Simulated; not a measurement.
C$_{2}$H$_{5}$FNSi: geometry relaxation

- system: C$_{2}$H$_{5}$FNSi, multiplicity 2
- method: HF/STO-3G, UHF

The geometry comes from this level: PBE0-D4/def2-TZVP. Figures and captions count atoms from 1; the log counts them from 0 in places.

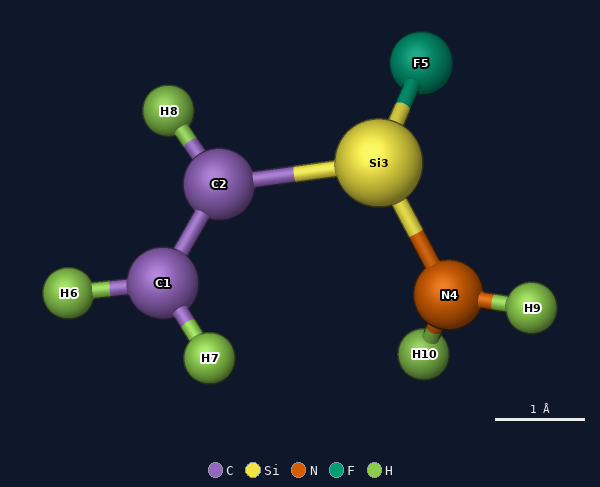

**Figure 1.** The input geometry (ball-and-stick view, seen at a tilt; atoms are numbered from 1 in the order of the input). Bond lengths as drawn: C–C 1.33 Å, C–H 1.09 Å, C–Si 1.85 Å, F–Si 1.61 Å, H–N 1.01 Å and N–Si 1.70 Å.

The input
```yaml
crystal:
  periodic: [false, false, false]
  atoms:
    - {symbol: C, position_ang: [-0.738300, 1.181200, -0.941900]}
    - {symbol: C, position_ang: [-0.674200, -0.150400, -0.917000]}
    - {symbol: Si, position_ang: [0.666000, -1.076600, -0.046200]}
    - {symbol: N, position_ang: [1.160300, -0.187000, 1.316700]}
    - {symbol: F, position_ang: [0.086700, -2.544300, 0.286300]}
    - {symbol: H, position_ang: [-1.512500, 1.711600, -1.489100]}
    - {symbol: H, position_ang: [-0.013900, 1.795400, -0.414600]}
    - {symbol: H, position_ang: [-1.408300, -0.721500, -1.482200]}
    - {symbol: H, position_ang: [2.016600, -0.382500, 1.806100]}
    - {symbol: H, position_ang: [0.500900, 0.322900, 1.884900]}
basis:
  gaussian:
    orbitals: STO-3G
magnetization:
  spin_polarized: true
  initial_magnetization: 1
hamiltonian:
  xc: hf
relax:
  f_tol: 0.002
output: {orbitals: {seedname: orbitals}}
```

Machine: 1 thread of Arm Neoverse V2, 112 GiB of memory available, shared host.

Launched with:
```bash
dft run in.yaml --threads 1 --pin off --max-ram 3480MiB --events-out events.jsonl --progress --plain --runs-dir runs
```

Log
```
The last accepted step is kept in runs//last_step.txt (removed where the run ends without a failure and the disk answers)
Functional definition: HF
  name "HF"
  exchange = exact_x
  correlation = 0
487 factors; integrals over basis functions are off by at most 1.1e-5 eV
mean field evaluation 1: about -14012.7474 eV, gradient 1.5e1 eV
mean field evaluation 2: about -14012.8466 eV, gradient 1.5e1 eV
mean field evaluation 4: about -14015.1370 eV, gradient 1.6e0 eV
mean field evaluation 8: about -14015.2152 eV, gradient 6.6e-1 eV
mean field evaluation 16: about -14015.3826 eV, gradient 2.9e-2 eV
mean field -14015.38263504 eV, -515.0558118700 hartree, gradient 1.7e-5 eV, S^2 1.040939; 0 other end points of the search recorded, 0 dependent functions left out
the calculation of the forces begins
reference -14015.38263504 eV, -515.0558118700 hartree; 24, 23 occupied and 10, 11 virtual orbitals, 487 factors
relax step   1: F+E_penalty+E_count = -14015.38263504 eV  Δ(F+E_penalty+E_count) = +0.000e0 eV  max|allowed force component| = 1.654e0 eV/Å  Δτ_max = 0.0000 Å  (57 SCF iters, accepted)
these checks for a lower state are left out or cut short: starts, cluster_reference, orbital_swaps, neighbouring_geometries, increment
487 factors; integrals over basis functions are off by at most 1.3e-5 eV
mean field -14015.43778146 eV, -515.0578384639 hartree, gradient 1.3e-5 eV, S^2 1.088499; 0 other end points of the search recorded, 0 dependent functions left out
[... from here on the field's lines of each further geometry are left out, up to the last ...]
relax step   2: F+E_penalty+E_count = -14015.43778146 eV  Δ(F+E_penalty+E_count) = -5.515e-2 eV  max|allowed force component| = 6.027e-1 eV/Å  Δτ_max = 0.0481 Å  (42 SCF iters, accepted)
relax step   3: F+E_penalty+E_count = -14015.45321394 eV  Δ(F+E_penalty+E_count) = -1.543e-2 eV  max|allowed force component| = 2.481e-1 eV/Å  Δτ_max = 0.0745 Å  (42 SCF iters, accepted)
relax step   4: F+E_penalty+E_count = -14015.45963903 eV  Δ(F+E_penalty+E_count) = -6.425e-3 eV  max|allowed force component| = 2.092e-1 eV/Å  Δτ_max = 0.0283 Å  (32 SCF iters, accepted)
relax step   5: F+E_penalty+E_count = -14015.46255296 eV  Δ(F+E_penalty+E_count) = -2.914e-3 eV  max|allowed force component| = 5.480e-1 eV/Å  Δτ_max = 0.0578 Å  (41 SCF iters, accepted)
relax step   6: F+E_penalty+E_count = -14015.47068783 eV  Δ(F+E_penalty+E_count) = -8.135e-3 eV  max|allowed force component| = 1.535e-1 eV/Å  Δτ_max = 0.0251 Å  (31 SCF iters, accepted)
relax step   7: F+E_penalty+E_count = -14015.47433801 eV  Δ(F+E_penalty+E_count) = -3.650e-3 eV  max|allowed force component| = 2.531e-1 eV/Å  Δτ_max = 0.0336 Å  (40 SCF iters, accepted)
relax step   8: F+E_penalty+E_count = -14015.47522064 eV  Δ(F+E_penalty+E_count) = -8.826e-4 eV  max|allowed force component| = 8.406e-2 eV/Å  Δτ_max = 0.0116 Å  (34 SCF iters, accepted)
relax step   9: F+E_penalty+E_count = -14015.47552812 eV  Δ(F+E_penalty+E_count) = -3.075e-4 eV  max|allowed force component| = 4.856e-2 eV/Å  Δτ_max = 0.0218 Å  (32 SCF iters, accepted)
relax step  10: F+E_penalty+E_count = -14015.47571017 eV  Δ(F+E_penalty+E_count) = -1.821e-4 eV  max|allowed force component| = 2.846e-2 eV/Å  Δτ_max = 0.0142 Å  (34 SCF iters, accepted)
relax step  11: F+E_penalty+E_count = -14015.47576198 eV  Δ(F+E_penalty+E_count) = -5.180e-5 eV  max|allowed force component| = 2.451e-2 eV/Å  Δτ_max = 0.0117 Å  (34 SCF iters, accepted)
relax step  12: F+E_penalty+E_count = -14015.47582006 eV  Δ(F+E_penalty+E_count) = -5.809e-5 eV  max|allowed force component| = 5.956e-3 eV/Å  Δτ_max = 0.0025 Å  (35 SCF iters, accepted)
relax step  13: F+E_penalty+E_count = -14015.47582847 eV  Δ(F+E_penalty+E_count) = -8.405e-6 eV  max|allowed force component| = 3.056e-3 eV/Å  Δτ_max = 0.0028 Å  (35 SCF iters, accepted)
relax step  14: F+E_penalty+E_count = -14015.47584746 eV  Δ(F+E_penalty+E_count) = -1.899e-5 eV  max|allowed force component| = 4.682e-3 eV/Å  Δτ_max = 0.0062 Å  (34 SCF iters, accepted)
relax step  15: F+E_penalty+E_count = -14015.47585449 eV  Δ(F+E_penalty+E_count) = -7.032e-6 eV  max|allowed force component| = 3.816e-3 eV/Å  Δτ_max = 0.0044 Å  (35 SCF iters, accepted)
relax step  16: F+E_penalty+E_count = -14015.46287978 eV  Δ(F+E_penalty+E_count) = +1.297e-2 eV  max|allowed force component| = 8.184e-1 eV/Å  Δτ_max = 0.0170 Å  (33 SCF iters, rejected (line search))
relax step  17: F+E_penalty+E_count = -14015.47585703 eV  Δ(F+E_penalty+E_count) = -2.539e-6 eV  max|allowed force component| = 5.338e-3 eV/Å  Δτ_max = 0.0022 Å  (35 SCF iters, accepted)
the calculation of the forces begins
reference -14015.47585924 eV, -515.0592377964 hartree; 24, 23 occupied and 10, 11 virtual orbitals, 487 factors
relax step  18: F+E_penalty+E_count = -14015.47585924 eV  Δ(F+E_penalty+E_count) = -2.215e-6 eV  max|allowed force component| = 1.329e-3 eV/Å  Δτ_max = 0.0021 Å  (35 SCF iters, accepted)
```

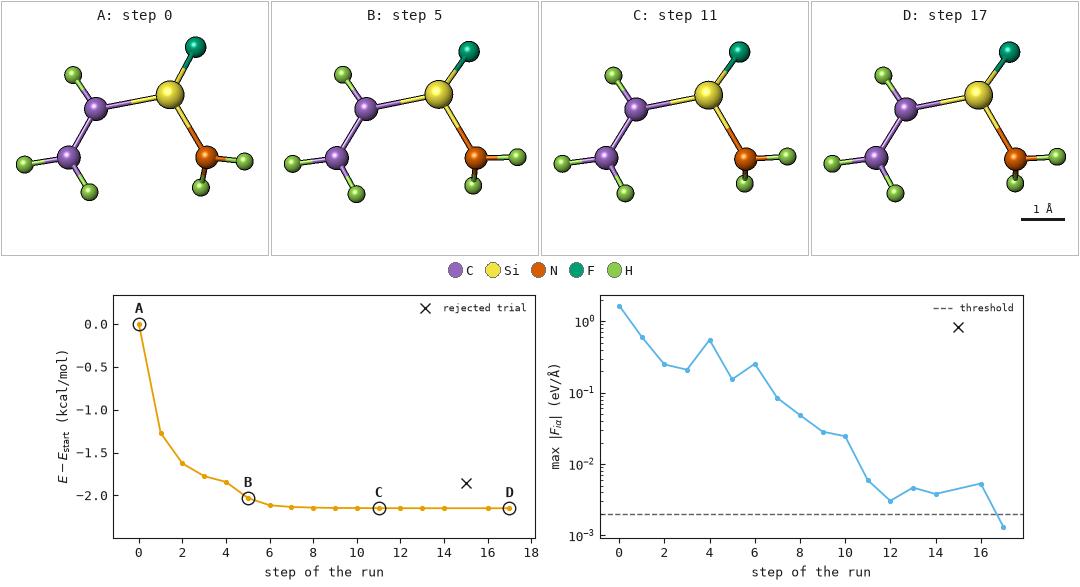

**Figure 2.** Frames of the relaxation (ball-and-stick view, seen at a tilt) above the curves, on which the letters mark them (the first geometry is step 0 here and step 1 in the log).

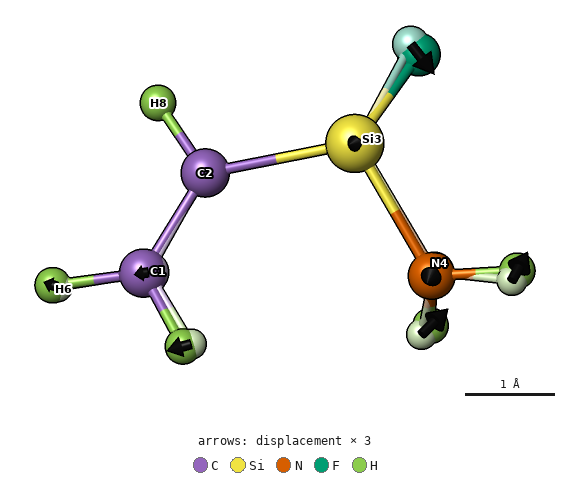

**Figure 3.** Start (faint) and end (solid) with the displacements as black arrows, magnified 3 times (ball-and-stick view, seen at a tilt). The two geometries are laid on each other by the best rigid fit. Over 17 geometry steps the energy falls by 2.15 kcal/mol. Largest force component: 1.7 eV/Å at the start, 0.0013 eV/Å at the end. The line search rejected the trial step at point 15 (counted from 0) and went back. The atom that moves furthest after the best rigid fit is H10 (0.16 Å). By element the largest moves are H 0.16 Å, F 0.15 Å, N 0.10 Å, Si 0.06 Å, C 0.06 Å. Among the contacts that change: Si3–N4 1.701 → 1.737 Å, C1–C2 1.333 → 1.364 Å, C2–Si3 1.847 → 1.828 Å, N4–H10 1.009 → 1.022 Å. Among the angles that change: Si3–N4–H9 122.4° → 116.0°, H9–N4–H10 112.4° → 107.1°, N4–Si3–F5 114.5° → 109.5°. (Atoms are counted from 1 in the order of the input.)

```
487 factors; integrals over basis functions are off by at most 1.2e-5 eV
mean field -14015.47585924 eV, -515.0592377964 hartree, gradient 1.0e-5 eV, S^2 1.110971; 1 other end points of the search recorded, 0 dependent functions left out
the calculation of the forces begins
reference -14015.47585924 eV, -515.0592377964 hartree; 24, 23 occupied and 10, 11 virtual orbitals, 487 factors
Total energy: -14015.47585924 eV, -515.0592377964 hartree
Atom 0 at    -0.759943     1.215767    -0.981970 Å, force     0.001329     0.000167    -0.001201 eV/Å
Atom 1 at    -0.675310    -0.143731    -0.906657 Å, force    -0.000709     0.000418     0.000390 eV/Å
Atom 2 at     0.689561    -1.043439    -0.088990 Å, force    -0.000097    -0.000800    -0.000693 eV/Å
Atom 3 at     1.221257    -0.116343     1.280593 Å, force    -0.000777     0.000560     0.000283 eV/Å
Atom 4 at     0.133050    -2.484693     0.413705 Å, force     0.000312     0.000768     0.000427 eV/Å
Atom 5 at    -1.542493     1.718506    -1.536688 Å, force    -0.000414    -0.000098     0.000800 eV/Å
Atom 6 at    -0.054719     1.862439    -0.474780 Å, force    -0.000425     0.000038     0.000139 eV/Å
Atom 7 at    -1.403991    -0.713499    -1.471492 Å, force     0.000285    -0.000284    -0.000121 eV/Å
Atom 8 at     1.979280    -0.523399     1.830088 Å, force     0.000874    -0.000734     0.000189 eV/Å
Atom 9 at     0.496609     0.177191     1.939189 Å, force    -0.000378    -0.000035    -0.000212 eV/Å
Dipole moment:     0.130905    -0.047423    -0.061159 e Å
```

Trajectory as extended XYZ (Å, eV, eV/Å), 10 of the 18 frames kept, from step=1 to step=18
```
10
Properties=species:S:1:pos:R:3:forces:R:3 step=1 energy=-14015.38263
C    -0.7383    1.1812   -0.9419   -0.1973   1.3537  -0.2118
C    -0.6742   -0.1504   -0.9170    0.3069  -1.6542   0.4632
Si    0.6660   -1.0766   -0.0462    0.0516   0.3351  -1.1730
N     1.1603   -0.1870    1.3167   -0.3660  -0.0702  -0.3073
F     0.0867   -2.5443    0.2863   -0.1394  -0.3179   0.4366
H    -1.5125    1.7116   -1.4891    0.1778   0.0580   0.1130
H    -0.0139    1.7954   -0.4146   -0.1915   0.0034  -0.0988
H    -1.4083   -0.7215   -1.4822    0.1430   0.1983   0.0659
H     2.0166   -0.3825    1.8061    0.2798  -0.0607   0.3478
H     0.5009    0.3229    1.8849   -0.0649   0.1544   0.3644
10
Properties=species:S:1:pos:R:3:forces:R:3 step=3 energy=-14015.45321
C    -0.7580    1.2072   -0.9525    0.2187  -0.0042  -0.0377
C    -0.6698   -0.1540   -0.8977    0.1224   0.0430   0.0170
Si    0.6949   -1.0743   -0.0882   -0.2350  -0.0097  -0.1049
N     1.1733   -0.1880    1.2958    0.2481   0.1707   0.2355
F     0.1131   -2.5280    0.3476    0.0644   0.0151   0.0097
H    -1.5369    1.7248   -1.4968   -0.0652  -0.0310  -0.0217
H    -0.0263    1.8482   -0.4721   -0.1051  -0.0669   0.0466
H    -1.3965   -0.7191   -1.4672   -0.0984  -0.0063  -0.0052
H     1.9933   -0.4467    1.8397   -0.1542  -0.0337  -0.0864
H     0.4963    0.2788    1.8943    0.0044  -0.0769  -0.0530
10
Properties=species:S:1:pos:R:3:forces:R:3 step=5 energy=-14015.46255
C    -0.7666    1.2075   -0.9601    0.0916  -0.0170   0.0562
C    -0.6624   -0.1527   -0.9198   -0.0279   0.0369   0.0242
Si    0.6783   -1.0759   -0.0883    0.2028   0.2821   0.3567
N     1.2169   -0.1582    1.2845   -0.2089  -0.0327  -0.5480
F     0.0828   -2.5049    0.3980   -0.0059  -0.0586   0.0381
H    -1.5405    1.7191   -1.5176   -0.0362  -0.0230  -0.0359
H    -0.0839    1.8507   -0.4168   -0.0138  -0.0392  -0.0224
H    -1.3680   -0.7214   -1.5132   -0.0496   0.0347  -0.0321
H     1.9945   -0.4965    1.8403    0.0797  -0.1264   0.1122
H     0.5321    0.2811    1.8959   -0.0319  -0.0569   0.0509
10
Properties=species:S:1:pos:R:3:forces:R:3 step=7 energy=-14015.47434
C    -0.7650    1.2125   -0.9685    0.0107  -0.0010   0.0169
C    -0.6686   -0.1475   -0.9125   -0.0624   0.0166  -0.0474
Si    0.6866   -1.0541   -0.0899    0.0053  -0.1027  -0.0478
N     1.2325   -0.1232    1.2651    0.0899   0.0565   0.2531
F     0.1208   -2.4861    0.4311   -0.0020   0.0225  -0.0248
H    -1.5460    1.7142   -1.5268    0.0199   0.0053   0.0037
H    -0.0751    1.8593   -0.4394   -0.0179  -0.0157  -0.0190
H    -1.3833   -0.7122   -1.5007    0.0084   0.0035   0.0280
H     1.9650   -0.5453    1.8406   -0.0766   0.0451  -0.0951
H     0.5165    0.2313    1.9041    0.0248  -0.0301  -0.0676
10
Properties=species:S:1:pos:R:3:forces:R:3 step=9 energy=-14015.47553
C    -0.7597    1.2123   -0.9740   -0.0084  -0.0045  -0.0059
C    -0.6757   -0.1474   -0.9078    0.0138   0.0019   0.0020
Si    0.6917   -1.0462   -0.0935   -0.0188  -0.0486  -0.0140
N     1.2232   -0.1184    1.2725    0.0261   0.0340   0.0324
F     0.1377   -2.4867    0.4148    0.0014  -0.0022  -0.0103
H    -1.5404    1.7210   -1.5256   -0.0039  -0.0022   0.0000
H    -0.0539    1.8528   -0.4604    0.0046   0.0197  -0.0007
H    -1.4027   -0.7155   -1.4760   -0.0079   0.0036  -0.0051
H     1.9646   -0.5320    1.8389    0.0007   0.0001  -0.0045
H     0.4985    0.2088    1.9141   -0.0077  -0.0019   0.0062
10
Properties=species:S:1:pos:R:3:forces:R:3 step=10 energy=-14015.47571
C    -0.7592    1.2143   -0.9790   -0.0035   0.0095   0.0103
C    -0.6748   -0.1451   -0.9072    0.0138  -0.0150   0.0102
Si    0.6914   -1.0458   -0.0913    0.0099   0.0099  -0.0109
N     1.2234   -0.1179    1.2775   -0.0200   0.0044  -0.0285
F     0.1390   -2.4886    0.4116   -0.0078   0.0049   0.0011
H    -1.5454    1.7196   -1.5261    0.0038  -0.0044  -0.0123
H    -0.0516    1.8592   -0.4729   -0.0009   0.0022   0.0031
H    -1.4043   -0.7138   -1.4719   -0.0067  -0.0018   0.0034
H     1.9678   -0.5318    1.8394    0.0116  -0.0078   0.0123
H     0.4970    0.1987    1.9229   -0.0002  -0.0020   0.0112
10
Properties=species:S:1:pos:R:3:forces:R:3 step=12 energy=-14015.47582
C    -0.7599    1.2156   -0.9812   -0.0035   0.0051   0.0020
C    -0.6751   -0.1437   -0.9053    0.0029  -0.0026   0.0015
Si    0.6921   -1.0434   -0.0911   -0.0001   0.0038   0.0035
N     1.2238   -0.1176    1.2796   -0.0060  -0.0016  -0.0034
F     0.1383   -2.4862    0.4103   -0.0011   0.0000   0.0012
H    -1.5444    1.7179   -1.5337    0.0008  -0.0004   0.0010
H    -0.0540    1.8630   -0.4757    0.0010  -0.0022  -0.0029
H    -1.4057   -0.7137   -1.4675    0.0026  -0.0004  -0.0014
H     1.9710   -0.5325    1.8380    0.0015   0.0004  -0.0014
H     0.4972    0.1895    1.9297    0.0019  -0.0020   0.0000
10
Properties=species:S:1:pos:R:3:forces:R:3 step=14 energy=-14015.47585
C    -0.7600    1.2159   -0.9816   -0.0007   0.0011  -0.0005
C    -0.6749   -0.1435   -0.9060    0.0041  -0.0047   0.0014
Si    0.6911   -1.0437   -0.0901   -0.0015   0.0046   0.0044
N     1.2223   -0.1177    1.2803    0.0014   0.0007  -0.0033
F     0.1350   -2.4855    0.4116    0.0002  -0.0004  -0.0001
H    -1.5440    1.7181   -1.5347   -0.0001   0.0000  -0.0005
H    -0.0541    1.8632   -0.4761    0.0003  -0.0014   0.0006
H    -1.4044   -0.7138   -1.4692   -0.0014   0.0019  -0.0011
H     1.9755   -0.5274    1.8344   -0.0005  -0.0013  -0.0025
H     0.4968    0.1833    1.9344   -0.0018  -0.0005   0.0017
10
Properties=species:S:1:pos:R:3:forces:R:3 step=16 energy=-14015.46288 accepted=F
C    -0.7614    1.2119   -0.9832    0.2044  -0.1667   0.1179
C    -0.6657   -0.1575   -0.9055   -0.6097   0.8184  -0.2765
Si    0.6836   -1.0388   -0.0825    0.3469  -0.2128   0.0000
N     1.2226   -0.1065    1.2812   -0.2101   0.0415  -0.1332
F     0.1390   -2.4844    0.4152   -0.0226  -0.0484   0.0596
H    -1.5432    1.7222   -1.5378    0.0765  -0.1518   0.0498
H    -0.0537    1.8573   -0.4736   -0.0668  -0.0214  -0.0430
H    -1.4087   -0.7022   -1.4748    0.0854  -0.2164   0.0200
H     1.9747   -0.5290    1.8208    0.1591  -0.0459   0.1720
H     0.4960    0.1759    1.9432    0.0368   0.0035   0.0335
10
Properties=species:S:1:pos:R:3:forces:R:3 step=18 energy=-14015.47586
C    -0.7599    1.2158   -0.9820    0.0013   0.0002  -0.0012
C    -0.6753   -0.1437   -0.9067   -0.0007   0.0004   0.0004
Si    0.6896   -1.0434   -0.0890   -0.0001  -0.0008  -0.0007
N     1.2213   -0.1163    1.2806   -0.0008   0.0006   0.0003
F     0.1331   -2.4847    0.4137    0.0003   0.0008   0.0004
H    -1.5425    1.7185   -1.5367   -0.0004  -0.0001   0.0008
H    -0.0547    1.8624   -0.4748   -0.0004   0.0000   0.0001
H    -1.4040   -0.7135   -1.4715    0.0003  -0.0003  -0.0001
H     1.9793   -0.5234    1.8301    0.0009  -0.0007   0.0002
H     0.4966    0.1772    1.9392   -0.0004   0.0000  -0.0002
```

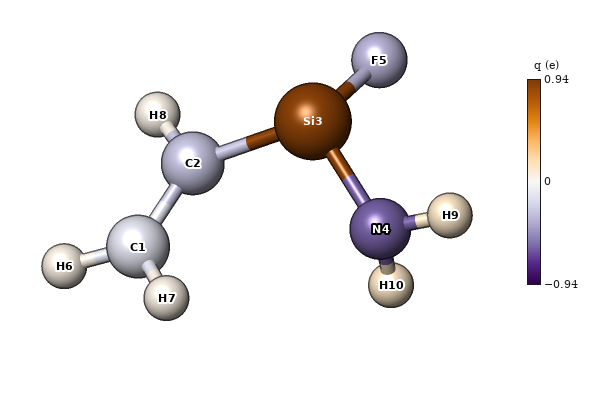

**Figure 4.** Mulliken charges, as the colour of each atom (ball-and-stick view, seen at a tilt; atoms are numbered from 1 in the order of the input; Mulliken charges depend strongly on the basis). By element: C −0.27 to −0.12, Si +0.90, N −0.60, F −0.33 and H +0.05 to +0.14 e.

Key numbers

| quantity | value |
| --- | --- |
| outcome | converged |
| total energy | −515.059238 hartree |
| basis functions | 34 |
| largest force | 0.002 eV/Å |
| ⟨S²⟩ | 1.111 |
| SCF solution under orbital rotations | stable |
| HOMO (either spin) | −6.43 eV |
| LUMO (either spin) | 5.82 eV |
| dipole moment | 0.73 D |
| wall time | 24 s |
| peak memory | 0.12 GiB |

Remarks

⟨S²⟩ is 1.11 against 0.75 for a pure state: the solution is spin-contaminated.
